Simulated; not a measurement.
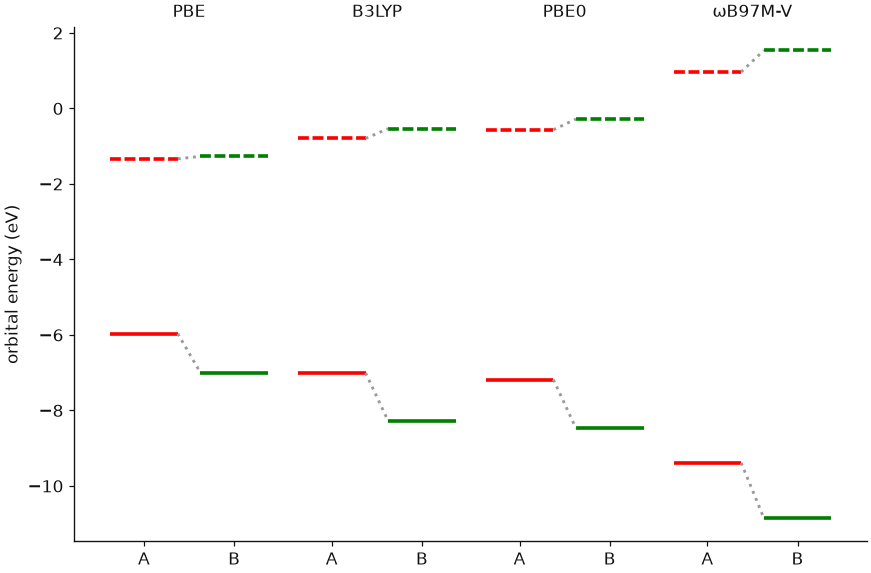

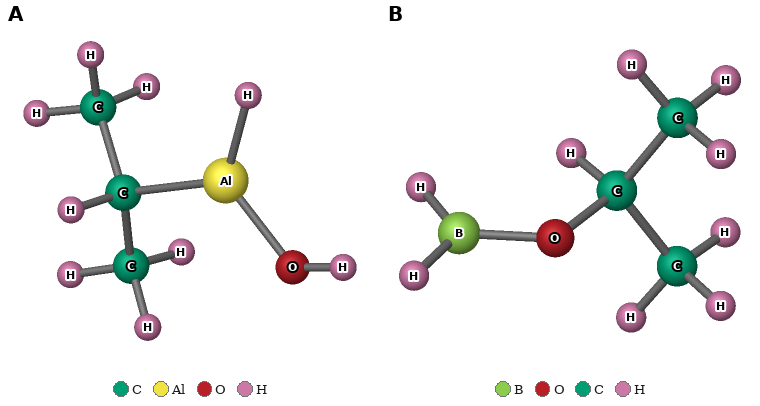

One change: A, C₃H₉AlO (SMILES C[CH](C)[AlH][OH]), becomes B, C₃H₉BO (SMILES BOC(C)C). AlH₂O (bound through Al) on C is replaced by BH₂O (bound through O). HOMO (solid) and LUMO (dashed) computed in def2-TZVPP at PBE0-D4/def2-TZVP geometries, both minima by their frequencies, gas phase. Empty levels above zero depend strongly on the basis.

What does the change do to HOMO and LUMO?

PBE: the HOMO falls by 1.03 eV, the LUMO rises by 0.06 eV, and the separation goes from 4.63 to 5.73 eV. B3LYP: the HOMO falls by 1.27 eV, the LUMO rises by 0.26 eV, and the separation goes from 6.21 to 7.74 eV. PBE0: the HOMO falls by 1.29 eV, the LUMO rises by 0.28 eV, and the separation goes from 6.62 to 8.19 eV. ωB97M-V: the HOMO falls by 1.46 eV, the LUMO rises by 0.57 eV, and the separation goes from 10.36 to 12.38 eV.

Do the functionals agree on the effect?

They agree on the direction for both levels; the HOMO shift lies between −1.46 and −1.03 eV and the LUMO shift between 0.06 and 0.57 eV, while the separations themselves differ by up to 6.7 eV between functionals.

Note: one conformer of each flexible molecule.
